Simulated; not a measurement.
CH6GaN: molecular dynamics (part 1 of 3)

System: CH6GaN.
Method: RKS r2SCAN-D4/def2-SVP.

It belongs to a series of runs on one base structure; here: dynamics from the highest image of the converged band. Figures and captions count atoms from 1; the log counts them from 0 in places.

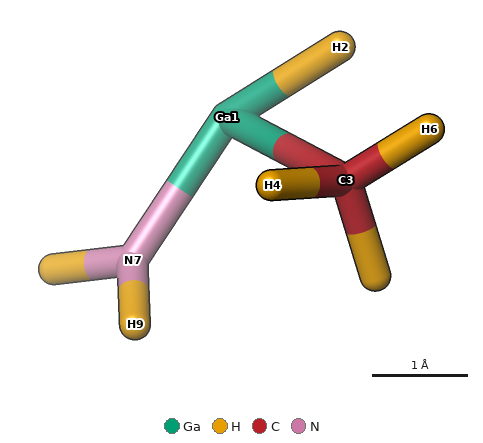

Figure 1. The input geometry (stick view, seen at a tilt; atoms are numbered from 1 in the order of the input). Sticks mark near contacts. Bond lengths as drawn: C–Ga 2.29 Å, C–H 1.10 Å, Ga–H 1.53 Å, Ga–N 1.80 Å and H–N 1.01 to 1.02 Å.

**Input file**
```yaml
crystal:
  periodic: [false, false, false]
  atoms:
    - { symbol: Ga, position_ang: [-0.367925, -0.081607, 0.886243] }
    - { symbol: H, position_ang: [0.916857, -0.000757, 1.707402] }
    - { symbol: C, position_ang: [1.76501, 0.064772, 0.075497] }
    - { symbol: H, position_ang: [1.813056, -0.867032, -0.514112] }
    - { symbol: H, position_ang: [1.66797, 0.952806, -0.571778] }
    - { symbol: H, position_ang: [2.674311, 0.15385, 0.68767] }
    - { symbol: "N", position_ang: [-1.128506, 0.008547, -0.743205] }
    - { symbol: H, position_ang: [-2.116357, -0.16251, -0.890837] }
    - { symbol: H, position_ang: [-0.586816, -0.068166, -1.59968] }
basis:
  gaussian: { orbitals: def2-SVP }
hamiltonian:
  xc: r2scan
  dispersion: d4
md:
  timestep: 0.5
  n_steps: 186
  ensemble: nve
  temperature: 300.0
  initial_velocities: maxwell_boltzmann
  seed: 6866
```

Launched with:
```bash
dft run input.yaml --threads 2 --pin off --max-ram 3072MiB --backend cpu --events-out ev --progress --plain --runs-dir out
```

**Output**
```
Engine: dft, aarch64-unknown-linux-gnu
Functional definition: r2SCAN
  parameter k0 = 0.174
  parameter k1 = 0.065
  parameter a1 = 4.9479
  exchange = r2scan_x(k0 = k0, k1 = k1, a1 = a1)
  correlation = r2scan_c
1033 factors; their error is unknown
mean field evaluation 1: about -54974.0994 eV, gradient 8.2e1 eV
mean field evaluation 2: about -54915.7624 eV, gradient 1.5e2 eV
mean field evaluation 4: about -54987.8058 eV, gradient 2.7e1 eV
mean field evaluation 8: about -54990.0443 eV, gradient 1.5e-1 eV
mean field evaluation 16: about -54990.0002 eV, gradient 8.9e-4 eV
mean field -54990.00020466 eV, -2020.8452339603 hartree, gradient 3.3e-5 eV, S^2 0.000000; 0 other end points of the search recorded, 0 dependent functions left out
the calculation of the forces begins
reference -54990.00021500 eV, -2020.8452343404 hartree; 25, 25 occupied and 65, 65 virtual orbitals, 1033 factors
md step     0: t =     0.00 fs  T =   300.0 K  F+E_penalty+E_count = -54990.03415224 eV  E_kin = 0.271446 eV  conserved = -54989.76270625 eV  (29 SCF iters)
these checks for a lower state are left out or cut short: starts, cluster_reference, orbital_swaps, neighbouring_geometries, increment
1033 factors; their error is unknown
mean field -54989.99418525 eV, -2020.8450127511 hartree, gradient 2.3e-5 eV, S^2 0.000000; 0 other end points of the search recorded, 0 dependent functions left out
the calculation of the forces begins
reference -54989.99419560 eV, -2020.8450131315 hartree; 25, 25 occupied and 65, 65 virtual orbitals, 1033 factors
md step     1: t =     0.50 fs  T =   293.4 K  F+E_penalty+E_count = -54990.02810369 eV  E_kin = 0.265475 eV  conserved = -54989.76262847 eV  (31 SCF iters)
[... from here on the SCF iterations and repeated set-up lines of each step are left out, up to the last step ...]
md step     2: t =     1.00 fs  T =   275.5 K  F+E_penalty+E_count = -54990.01166003 eV  E_kin = 0.249311 eV  conserved = -54989.76234864 eV  (31 SCF iters)
md step     3: t =     1.50 fs  T =   251.3 K  F+E_penalty+E_count = -54989.98929815 eV  E_kin = 0.227339 eV  conserved = -54989.76195933 eV  (31 SCF iters)
md step     4: t =     2.00 fs  T =   227.1 K  F+E_penalty+E_count = -54989.96713627 eV  E_kin = 0.205524 eV  conserved = -54989.76161181 eV  (31 SCF iters)
md step     5: t =     2.50 fs  T =   209.0 K  F+E_penalty+E_count = -54989.95059298 eV  E_kin = 0.189144 eV  conserved = -54989.76144914 eV  (31 SCF iters)
md step     6: t =     3.00 fs  T =   199.7 K  F+E_penalty+E_count = -54989.94220570 eV  E_kin = 0.180677 eV  conserved = -54989.76152882 eV  (31 SCF iters)
md step     7: t =     3.50 fs  T =   197.8 K  F+E_penalty+E_count = -54989.94075474 eV  E_kin = 0.178964 eV  conserved = -54989.76179097 eV  (31 SCF iters)
md step     8: t =     4.00 fs  T =   199.0 K  F+E_penalty+E_count = -54989.94215698 eV  E_kin = 0.180058 eV  conserved = -54989.76209864 eV  (31 SCF iters)
md step     9: t =     4.50 fs  T =   198.1 K  F+E_penalty+E_count = -54989.94154672 eV  E_kin = 0.179232 eV  conserved = -54989.76231521 eV  (31 SCF iters)
md step    10: t =     5.00 fs  T =   191.2 K  F+E_penalty+E_count = -54989.93539914 eV  E_kin = 0.173036 eV  conserved = -54989.76236283 eV  (31 SCF iters)
md step    11: t =     5.50 fs  T =   177.4 K  F+E_penalty+E_count = -54989.92279224 eV  E_kin = 0.160555 eV  conserved = -54989.76223768 eV  (31 SCF iters)
md step    12: t =     6.00 fs  T =   158.6 K  F+E_penalty+E_count = -54989.90552726 eV  E_kin = 0.143534 eV  conserved = -54989.76199343 eV  (31 SCF iters)
md step    13: t =     6.50 fs  T =   138.8 K  F+E_penalty+E_count = -54989.88732459 eV  E_kin = 0.125611 eV  conserved = -54989.76171347 eV  (31 SCF iters)
md step    14: t =     7.00 fs  T =   122.7 K  F+E_penalty+E_count = -54989.87252480 eV  E_kin = 0.111043 eV  conserved = -54989.76148139 eV  (31 SCF iters)
md step    15: t =     7.50 fs  T =   114.3 K  F+E_penalty+E_count = -54989.86476182 eV  E_kin = 0.103405 eV  conserved = -54989.76135710 eV  (32 SCF iters)
md step    16: t =     8.00 fs  T =   115.6 K  F+E_penalty+E_count = -54989.86600085 eV  E_kin = 0.104638 eV  conserved = -54989.76136238 eV  (32 SCF iters)
md step    17: t =     8.50 fs  T =   126.8 K  F+E_penalty+E_count = -54989.87617291 eV  E_kin = 0.114692 eV  conserved = -54989.76148097 eV  (32 SCF iters)
md step    18: t =     9.00 fs  T =   145.6 K  F+E_penalty+E_count = -54989.89341887 eV  E_kin = 0.131749 eV  conserved = -54989.76166941 eV  (30 SCF iters)
md step    19: t =     9.50 fs  T =   169.0 K  F+E_penalty+E_count = -54989.91477885 eV  E_kin = 0.152908 eV  conserved = -54989.76187127 eV  (32 SCF iters)
md step    20: t =    10.00 fs  T =   193.5 K  F+E_penalty+E_count = -54989.93710532 eV  E_kin = 0.175078 eV  conserved = -54989.76202713 eV  (32 SCF iters)
md step    21: t =    10.50 fs  T =   216.6 K  F+E_penalty+E_count = -54989.95802863 eV  E_kin = 0.195948 eV  conserved = -54989.76208053 eV  (32 SCF iters)
md step    22: t =    11.00 fs  T =   237.5 K  F+E_penalty+E_count = -54989.97685761 eV  E_kin = 0.214872 eV  conserved = -54989.76198597 eV  (32 SCF iters)
md step    23: t =    11.50 fs  T =   258.1 K  F+E_penalty+E_count = -54989.99526876 eV  E_kin = 0.233543 eV  conserved = -54989.76172621 eV  (32 SCF iters)
md step    24: t =    12.00 fs  T =   283.1 K  F+E_penalty+E_count = -54990.01752253 eV  E_kin = 0.256189 eV  conserved = -54989.76133321 eV  (32 SCF iters)
md step    25: t =    12.50 fs  T =   319.4 K  F+E_penalty+E_count = -54990.04990365 eV  E_kin = 0.289008 eV  conserved = -54989.76089563 eV  (31 SCF iters)
md step    26: t =    13.00 fs  T =   374.4 K  F+E_penalty+E_count = -54990.09932838 eV  E_kin = 0.338800 eV  conserved = -54989.76052852 eV  (31 SCF iters)
md step    27: t =    13.50 fs  T =   454.6 K  F+E_penalty+E_count = -54990.17161971 eV  E_kin = 0.411311 eV  conserved = -54989.76030907 eV  (32 SCF iters)
md step    28: t =    14.00 fs  T =   563.8 K  F+E_penalty+E_count = -54990.27038354 eV  E_kin = 0.510148 eV  conserved = -54989.76023566 eV  (32 SCF iters)
md step    29: t =    14.50 fs  T =   703.8 K  F+E_penalty+E_count = -54990.39709055 eV  E_kin = 0.636832 eV  conserved = -54989.76025905 eV  (32 SCF iters)
md step    30: t =    15.00 fs  T =   874.8 K  F+E_penalty+E_count = -54990.55190825 eV  E_kin = 0.791517 eV  conserved = -54989.76039117 eV  (31 SCF iters, 3 dispersion substeps)
md step    31: t =    15.50 fs  T =  1075.1 K  F+E_penalty+E_count = -54990.73365464 eV  E_kin = 0.972781 eV  conserved = -54989.76087349 eV  (30 SCF iters, 3 dispersion substeps)
md step    32: t =    16.00 fs  T =  1297.9 K  F+E_penalty+E_count = -54990.93662958 eV  E_kin = 1.174323 eV  conserved = -54989.76230627 eV  (30 SCF iters, 3 dispersion substeps)
md step    33: t =    16.50 fs  T =  1521.6 K  F+E_penalty+E_count = -54991.14246428 eV  E_kin = 1.376782 eV  conserved = -54989.76568209 eV  (30 SCF iters, 3 dispersion substeps)
md step    34: t =    17.00 fs  T =  1696.8 K  F+E_penalty+E_count = -54991.30725885 eV  E_kin = 1.535293 eV  conserved = -54989.77196582 eV  (30 SCF iters, 3 dispersion substeps)
md step    35: t =    17.50 fs  T =  1736.5 K  F+E_penalty+E_count = -54991.35164380 eV  E_kin = 1.571231 eV  conserved = -54989.78041306 eV  (29 SCF iters, 3 dispersion substeps)
md step    36: t =    18.00 fs  T =  1542.1 K  F+E_penalty+E_count = -54991.18028383 eV  E_kin = 1.395334 eV  conserved = -54989.78495023 eV  (30 SCF iters, 3 dispersion substeps)
md step    37: t =    18.50 fs  T =  1110.3 K  F+E_penalty+E_count = -54990.77833182 eV  E_kin = 1.004592 eV  conserved = -54989.77373987 eV  (30 SCF iters, 3 dispersion substeps)
md step    38: t =    19.00 fs  T =   679.6 K  F+E_penalty+E_count = -54990.36310263 eV  E_kin = 0.614924 eV  conserved = -54989.74817824 eV  (29 SCF iters, 3 dispersion substeps)
md step    39: t =    19.50 fs  T =   634.8 K  F+E_penalty+E_count = -54990.31565534 eV  E_kin = 0.574356 eV  conserved = -54989.74129905 eV  (29 SCF iters, 3 dispersion substeps)
md step    40: t =    20.00 fs  T =  1068.6 K  F+E_penalty+E_count = -54990.73131390 eV  E_kin = 0.966930 eV  conserved = -54989.76438367 eV  (29 SCF iters, 3 dispersion substeps)
md step    41: t =    20.50 fs  T =  1653.5 K  F+E_penalty+E_count = -54991.27947008 eV  E_kin = 1.496091 eV  conserved = -54989.78337956 eV  (30 SCF iters, 3 dispersion substeps)
md step    42: t =    21.00 fs  T =  2054.6 K  F+E_penalty+E_count = -54991.64299414 eV  E_kin = 1.859069 eV  conserved = -54989.78392550 eV  (30 SCF iters, 3 dispersion substeps)
md step    43: t =    21.50 fs  T =  2188.9 K  F+E_penalty+E_count = -54991.75690609 eV  E_kin = 1.980575 eV  conserved = -54989.77633142 eV  (30 SCF iters, 3 dispersion substeps)
md step    44: t =    22.00 fs  T =  2130.1 K  F+E_penalty+E_count = -54991.69661277 eV  E_kin = 1.927321 eV  conserved = -54989.76929181 eV  (30 SCF iters, 3 dispersion substeps)
md step    45: t =    22.50 fs  T =  1972.5 K  F+E_penalty+E_count = -54991.54968284 eV  E_kin = 1.784754 eV  conserved = -54989.76492900 eV  (30 SCF iters, 3 dispersion substeps)
md step    46: t =    23.00 fs  T =  1781.3 K  F+E_penalty+E_count = -54991.37437391 eV  E_kin = 1.611759 eV  conserved = -54989.76261517 eV  (31 SCF iters, 3 dispersion substeps)
md step    47: t =    23.50 fs  T =  1592.8 K  F+E_penalty+E_count = -54991.20266788 eV  E_kin = 1.441230 eV  conserved = -54989.76143795 eV  (30 SCF iters, 3 dispersion substeps)
md step    48: t =    24.00 fs  T =  1426.1 K  F+E_penalty+E_count = -54991.05123394 eV  E_kin = 1.290376 eV  conserved = -54989.76085788 eV  (30 SCF iters, 3 dispersion substeps)
md step    49: t =    24.50 fs  T =  1290.6 K  F+E_penalty+E_count = -54990.92839314 eV  E_kin = 1.167736 eV  conserved = -54989.76065675 eV  (30 SCF iters, 3 dispersion substeps)
md step    50: t =    25.00 fs  T =  1189.2 K  F+E_penalty+E_count = -54990.83675986 eV  E_kin = 1.076042 eV  conserved = -54989.76071744 eV  (31 SCF iters, 3 dispersion substeps)
md step    51: t =    25.50 fs  T =  1121.1 K  F+E_penalty+E_count = -54990.77530214 eV  E_kin = 1.014367 eV  conserved = -54989.76093511 eV  (31 SCF iters, 3 dispersion substeps)
md step    52: t =    26.00 fs  T =  1082.9 K  F+E_penalty+E_count = -54990.74097737 eV  E_kin = 0.979795 eV  conserved = -54989.76118259 eV  (31 SCF iters, 3 dispersion substeps)
md step    53: t =    26.50 fs  T =  1070.9 K  F+E_penalty+E_count = -54990.73029150 eV  E_kin = 0.968946 eV  conserved = -54989.76134598 eV  (31 SCF iters, 3 dispersion substeps)
md step    54: t =    27.00 fs  T =  1082.7 K  F+E_penalty+E_count = -54990.74097197 eV  E_kin = 0.979612 eV  conserved = -54989.76136035 eV  (30 SCF iters, 3 dispersion substeps)
md step    55: t =    27.50 fs  T =  1118.2 K  F+E_penalty+E_count = -54990.77301941 eV  E_kin = 1.011812 eV  conserved = -54989.76120757 eV  (30 SCF iters, 3 dispersion substeps)
md step    56: t =    28.00 fs  T =  1180.5 K  F+E_penalty+E_count = -54990.82905691 eV  E_kin = 1.068152 eV  conserved = -54989.76090519 eV  (31 SCF iters, 3 dispersion substeps)
md step    57: t =    28.50 fs  T =  1275.0 K  F+E_penalty+E_count = -54990.91410950 eV  E_kin = 1.153601 eV  conserved = -54989.76050897 eV  (31 SCF iters, 3 dispersion substeps)
md step    58: t =    29.00 fs  T =  1408.7 K  F+E_penalty+E_count = -54991.03473357 eV  E_kin = 1.274592 eV  conserved = -54989.76014188 eV  (30 SCF iters, 3 dispersion substeps)
md step    59: t =    29.50 fs  T =  1588.2 K  F+E_penalty+E_count = -54991.19709128 eV  E_kin = 1.437061 eV  conserved = -54989.76003040 eV  (31 SCF iters, 3 dispersion substeps)
md step    60: t =    30.00 fs  T =  1816.0 K  F+E_penalty+E_count = -54991.40376114 eV  E_kin = 1.643179 eV  conserved = -54989.76058249 eV  (31 SCF iters, 3 dispersion substeps)
md step    61: t =    30.50 fs  T =  2083.4 K  F+E_penalty+E_count = -54991.64760597 eV  E_kin = 1.885130 eV  conserved = -54989.76247647 eV  (31 SCF iters, 3 dispersion substeps)
md step    62: t =    31.00 fs  T =  2360.4 K  F+E_penalty+E_count = -54991.90239645 eV  E_kin = 2.135781 eV  conserved = -54989.76661594 eV  (30 SCF iters, 3 dispersion substeps)
md step    63: t =    31.50 fs  T =  2583.9 K  F+E_penalty+E_count = -54992.11168461 eV  E_kin = 2.337999 eV  conserved = -54989.77368531 eV  (30 SCF iters, 3 dispersion substeps)
md step    64: t =    32.00 fs  T =  2654.0 K  F+E_penalty+E_count = -54992.18356497 eV  E_kin = 2.401414 eV  conserved = -54989.78215086 eV  (30 SCF iters, 3 dispersion substeps)
md step    65: t =    32.50 fs  T =  2473.1 K  F+E_penalty+E_count = -54992.02224683 eV  E_kin = 2.237735 eV  conserved = -54989.78451194 eV  (30 SCF iters, 3 dispersion substeps)
md step    66: t =    33.00 fs  T =  2068.6 K  F+E_penalty+E_count = -54991.64117747 eV  E_kin = 1.871721 eV  conserved = -54989.76945690 eV  (30 SCF iters, 3 dispersion substeps)
md step    67: t =    33.50 fs  T =  1714.1 K  F+E_penalty+E_count = -54991.29619496 eV  E_kin = 1.550965 eV  conserved = -54989.74522946 eV  (29 SCF iters, 3 dispersion substeps)
md step    68: t =    34.00 fs  T =  1750.4 K  F+E_penalty+E_count = -54991.32999699 eV  E_kin = 1.583752 eV  conserved = -54989.74624459 eV  (29 SCF iters, 3 dispersion substeps)
md step    69: t =    34.50 fs  T =  2163.7 K  F+E_penalty+E_count = -54991.72867831 eV  E_kin = 1.957750 eV  conserved = -54989.77092781 eV  (29 SCF iters, 3 dispersion substeps)
md step    70: t =    35.00 fs  T =  2605.0 K  F+E_penalty+E_count = -54992.14207871 eV  E_kin = 2.357070 eV  conserved = -54989.78500860 eV  (29 SCF iters, 3 dispersion substeps)
md step    71: t =    35.50 fs  T =  2814.3 K  F+E_penalty+E_count = -54992.32865394 eV  E_kin = 2.546429 eV  conserved = -54989.78222521 eV  (29 SCF iters, 3 dispersion substeps)
md step    72: t =    36.00 fs  T =  2773.9 K  F+E_penalty+E_count = -54992.28408671 eV  E_kin = 2.509849 eV  conserved = -54989.77423741 eV  (29 SCF iters, 3 dispersion substeps)
md step    73: t =    36.50 fs  T =  2577.5 K  F+E_penalty+E_count = -54992.10014520 eV  E_kin = 2.332143 eV  conserved = -54989.76800247 eV  (29 SCF iters, 3 dispersion substeps)
md step    74: t =    37.00 fs  T =  2314.3 K  F+E_penalty+E_count = -54991.85851971 eV  E_kin = 2.094061 eV  conserved = -54989.76445887 eV  (30 SCF iters, 3 dispersion substeps)
md step    75: t =    37.50 fs  T =  2039.9 K  F+E_penalty+E_count = -54991.60830291 eV  E_kin = 1.845704 eV  conserved = -54989.76259846 eV  (31 SCF iters, 3 dispersion substeps)
md step    76: t =    38.00 fs  T =  1784.0 K  F+E_penalty+E_count = -54991.37572150 eV  E_kin = 1.614228 eV  conserved = -54989.76149337 eV  (31 SCF iters, 3 dispersion substeps)
md step    77: t =    38.50 fs  T =  1563.9 K  F+E_penalty+E_count = -54991.17568650 eV  E_kin = 1.415055 eV  conserved = -54989.76063193 eV  (31 SCF iters, 3 dispersion substeps)
md step    78: t =    39.00 fs  T =  1393.4 K  F+E_penalty+E_count = -54991.02071261 eV  E_kin = 1.260805 eV  conserved = -54989.75990762 eV  (31 SCF iters, 3 dispersion substeps)
md step    79: t =    39.50 fs  T =  1285.2 K  F+E_penalty+E_count = -54990.92221176 eV  E_kin = 1.162868 eV  conserved = -54989.75934389 eV  (31 SCF iters, 3 dispersion substeps)
md step    80: t =    40.00 fs  T =  1249.1 K  F+E_penalty+E_count = -54990.88914271 eV  E_kin = 1.130166 eV  conserved = -54989.75897649 eV  (31 SCF iters, 3 dispersion substeps)
md step    81: t =    40.50 fs  T =  1291.4 K  F+E_penalty+E_count = -54990.92733888 eV  E_kin = 1.168491 eV  conserved = -54989.75884782 eV  (31 SCF iters, 3 dispersion substeps)
md step    82: t =    41.00 fs  T =  1414.4 K  F+E_penalty+E_count = -54991.03878376 eV  E_kin = 1.279775 eV  conserved = -54989.75900878 eV  (31 SCF iters, 3 dispersion substeps)
md step    83: t =    41.50 fs  T =  1614.9 K  F+E_penalty+E_count = -54991.22069508 eV  E_kin = 1.461151 eV  conserved = -54989.75954433 eV  (31 SCF iters, 3 dispersion substeps)
md step    84: t =    42.00 fs  T =  1883.0 K  F+E_penalty+E_count = -54991.46441363 eV  E_kin = 1.703820 eV  conserved = -54989.76059382 eV  (31 SCF iters, 3 dispersion substeps)
md step    85: t =    42.50 fs  T =  2201.2 K  F+E_penalty+E_count = -54991.75418264 eV  E_kin = 1.991667 eV  conserved = -54989.76251584 eV  (30 SCF iters, 3 dispersion substeps)
md step    86: t =    43.00 fs  T =  2537.4 K  F+E_penalty+E_count = -54992.06181342 eV  E_kin = 2.295852 eV  conserved = -54989.76596152 eV  (29 SCF iters, 3 dispersion substeps)
md step    87: t =    43.50 fs  T =  2835.1 K  F+E_penalty+E_count = -54992.33708923 eV  E_kin = 2.565282 eV  conserved = -54989.77180699 eV  (28 SCF iters, 3 dispersion substeps)
md step    88: t =    44.00 fs  T =  3004.1 K  F+E_penalty+E_count = -54992.49862797 eV  E_kin = 2.718196 eV  conserved = -54989.78043149 eV  (28 SCF iters, 3 dispersion substeps)
md step    89: t =    44.50 fs  T =  2925.9 K  F+E_penalty+E_count = -54992.43632446 eV  E_kin = 2.647405 eV  conserved = -54989.78891929 eV  (30 SCF iters, 3 dispersion substeps)
md step    90: t =    45.00 fs  T =  2520.1 K  F+E_penalty+E_count = -54992.06682293 eV  E_kin = 2.280196 eV  conserved = -54989.78662678 eV  (30 SCF iters, 3 dispersion substeps)
md step    91: t =    45.50 fs  T =  1909.0 K  F+E_penalty+E_count = -54991.48947702 eV  E_kin = 1.727308 eV  conserved = -54989.76216875 eV  (29 SCF iters, 3 dispersion substeps)
md step    92: t =    46.00 fs  T =  1509.5 K  F+E_penalty+E_count = -54991.10209673 eV  E_kin = 1.365805 eV  conserved = -54989.73629209 eV  (29 SCF iters, 3 dispersion substeps)
md step    93: t =    46.50 fs  T =  1682.1 K  F+E_penalty+E_count = -54991.27045444 eV  E_kin = 1.521958 eV  conserved = -54989.74849618 eV  (29 SCF iters, 3 dispersion substeps)
md step    94: t =    47.00 fs  T =  2263.1 K  F+E_penalty+E_count = -54991.82613303 eV  E_kin = 2.047709 eV  conserved = -54989.77842385 eV  (29 SCF iters, 3 dispersion substeps)
md step    95: t =    47.50 fs  T =  2794.4 K  F+E_penalty+E_count = -54992.31779664 eV  E_kin = 2.528428 eV  conserved = -54989.78936841 eV  (28 SCF iters, 3 dispersion substeps)
md step    96: t =    48.00 fs  T =  3025.2 K  F+E_penalty+E_count = -54992.52101909 eV  E_kin = 2.737236 eV  conserved = -54989.78378344 eV  (29 SCF iters, 3 dispersion substeps)
md step    97: t =    48.50 fs  T =  2972.2 K  F+E_penalty+E_count = -54992.46408257 eV  E_kin = 2.689286 eV  conserved = -54989.77479645 eV  (28 SCF iters, 3 dispersion substeps)
md step    98: t =    49.00 fs  T =  2747.0 K  F+E_penalty+E_count = -54992.25355883 eV  E_kin = 2.485575 eV  conserved = -54989.76798384 eV  (29 SCF iters, 3 dispersion substeps)
md step    99: t =    49.50 fs  T =  2450.4 K  F+E_penalty+E_count = -54991.98097379 eV  E_kin = 2.217133 eV  conserved = -54989.76384034 eV  (29 SCF iters, 3 dispersion substeps)
```

Time and hardware: the r2SCAN-D4/def2-SVP dynamics run behind this (9 atoms in its input) took 7.3 min on 2 threads of Arm Neoverse V2, with a peak memory of 0.14 GiB. The host was shared, and the program was a development build.
